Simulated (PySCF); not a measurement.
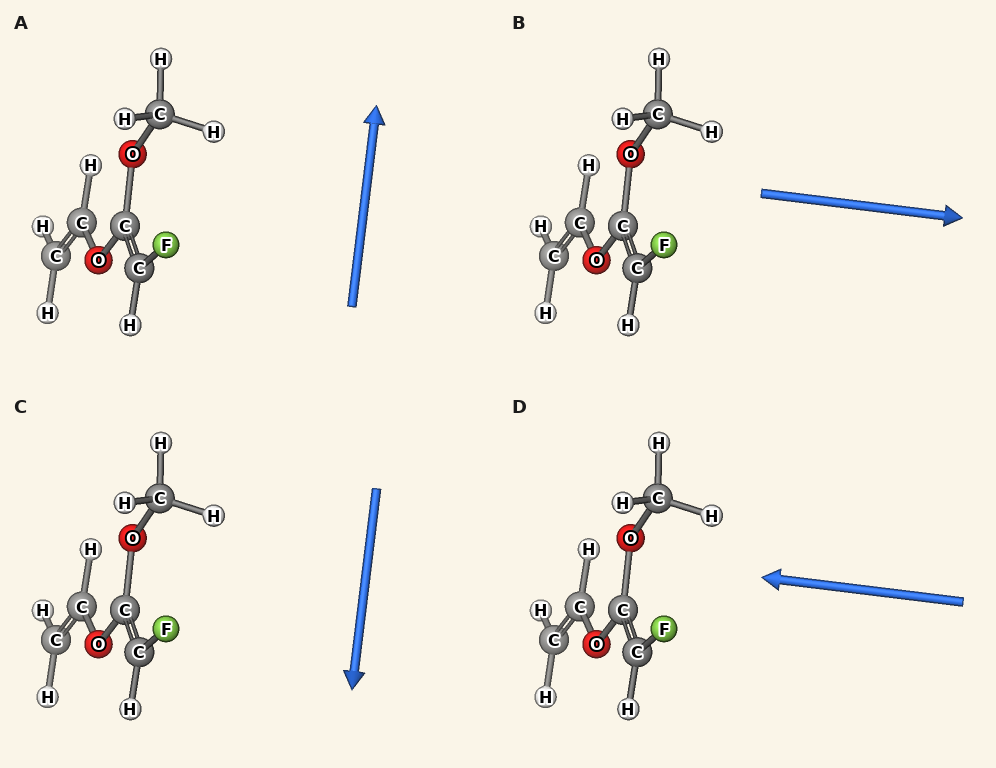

The same molecule four times, each with an arrow. The geometry was computed by an optimisation with GFN2-xTB. No frequency run is at hand to confirm it as a minimum. Properties computed with B3LYP/pcJ-1, gas phase (PySCF 2.14.0).

Question: Which arrow points along the dipole moment, from the negative to the positive end?

Answer: A. The dipole moment is 1.68 D.

Cost: the B3LYP/pcJ-1 indirect spin-spin coupling run behind this (15 atoms in its input) took 75 s (wall time) on one thread (processor not recorded).
